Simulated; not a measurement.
Input of the run:

```
crystal:
  lattice:
    - [0.0, 4.169358, 0.0]
    - [4.169358, 0.0, 0.0]
    - [2.084679, 2.084679, -7.054586]
  atoms:
    - { symbol: Si, position: [0.5, 0.0, 0.0] }
    - { symbol: Si, position: [0.0, 0.5, 0.0] }
    - { symbol: Si, position: [0.325, 0.325, 0.35] }
    - { symbol: Si, position: [0.675, 0.675, 0.65] }
    - { symbol: As, position: [0.136, 0.136, 0.728] }
    - { symbol: As, position: [0.864, 0.864, 0.272] }
  symmetry: { tolerance: 0.0003 }
kpoints:
  mp_grid: { grid: [9, 9, 5], shift: [0, 0, 0] }
  band_path:
    path:
      - [0.0, 0.0, 0.0]
      - [0.5, 0.5, 0.5]
      - [0.5, 0.5, 0.25]
      - [0.0, 0.5, 0.0]
      - [0.0, 0.0, 0.0]
      - [0.0, 0.0, -0.5]
      - [0.0, 0.45633783, -0.27183109]
    npoints: 8
magnetization:
  spin_polarized: false
scf:
  occupations: { method: fermi_dirac }
  lower_state_search: "off"
  max_iter: 200
hamiltonian:
  pseudopotentials: { kind: paw }
  xc: r2scan
basis:
  ecutwfc: 500
  fft_grid_basis: typed
output:
  forces: true
  stress: true
  eigenvalues: true
  bader: true
  populations: true
  elf: true
  write_potential: true
  volumetric_format: npy
  dos:
    e_range: [-12, 8]
    de: 0.05
    projected: { site_lists: { As: [As], Si: [Si] } }
checkpoint:
  read: saved_state
```

Predict the main features of the band structure and density of states. The path is Γ–X–P–N–Γ–M–S.

A metal: 2 bands cross the Fermi level along this path. The last band that the electron count would fill rises to 0.47 eV above the Fermi level between Γ and M, leaving holes there, and the next band dips to 0.68 eV below it at M, holding electrons: an overlap of 1.16 eV. Bands cross the Fermi level on Γ–X, P–N, N–Γ, Γ–M and M–S, and not on X–P. At P the nearest levels lie 1.02 eV below and 0.16 eV above the Fermi level.

The structure was built from a prototype or by substitution, so it need not be a known phase. The atoms aren't at rest in this cell (largest force 0.6 eV/Å), so the relaxed material can differ. The cell is at −7 GPa in this functional.

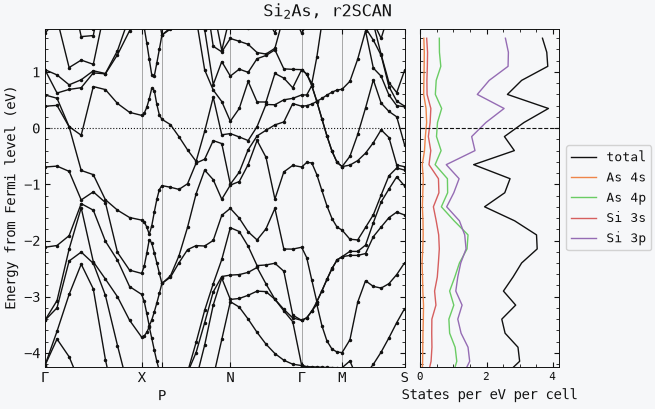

Band structure and density of states. Energies are counted from the Fermi level. The path runs straight from each named point to the next. The partial curves are projected on Löwdin-orthogonalised atomic shells.

The picture comes from a calculation with the program.

Cost: the run behind this (6 atoms in its input) needed 2.1 min of wall time on one thread (processor not recorded). The program was a development build.
